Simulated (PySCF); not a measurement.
```
atom    x (Å)    y (Å)    z (Å)
   B  -0.7151  -0.0758   0.0981
   N   0.7100   0.0828  -0.0399
   H  -1.0973  -1.1446   0.3422
   H  -1.2658   0.8908  -0.1309
   H   1.1820   0.6871  -0.7225
   H   1.2481  -0.8050  -0.0694
```

Geometry: GFN2-xTB, MD frame at 250 fs, 300 K.

Method: PBE0/pcSseg-1, SCF density, gas phase, non-relativistic (PySCF 2.14.0).

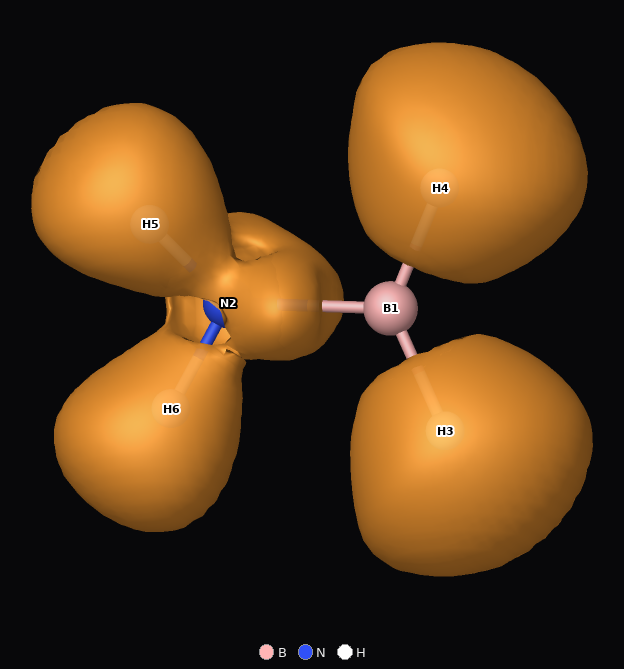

BH4N (SMILES BN). Isosurface of the ELF at 0.75 (orange), seen at a tilt. Only the valence region is drawn (cores and ρ < 0.01 e/Å³ removed).

> Describe the localisation domains.

The ELF exceeds this value in two regions around hydrogen nuclei and one joined region spread over several atoms (H, N), in which their bonds and any lone pairs are merged.

Values along some short contacts:
B–N (1.44 Å): the ELF peaks at about 0.95 between the atoms, as expected for a shared but strongly polarised pair. N–H (1.03 Å): the ELF climbs to about 1 towards the hydrogen, as it does in any bond to H (an ordinary covalent bond to hydrogen).

The PBE0/pcSseg-1 NMR shielding run behind this (6 atoms in its input) needed 5.7 s of wall time on one thread (processor not recorded).
